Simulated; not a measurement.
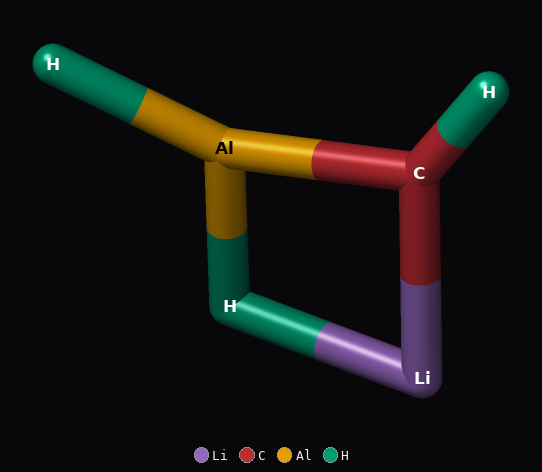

The species is neutral and a spin doublet. Computed geometry: PBE0-D4/def2-TZVP optimisation. No frequency run is at hand to confirm it as a minimum. Method: UKS PBE0-D4/def2-TZVPP.

What does the calculation give?

The species is CH₃AlLi.
- HOMO energy (Kohn–Sham orbital): −5.29 eV
- ⟨S²⟩ of the determinant: 0.754

Timing: the PBE0-D4/def2-TZVPP run behind this (6 atoms in its input) took 3.8 s of wall time on 2 threads of Arm Neoverse V2. The host was shared, and the program was a development build.
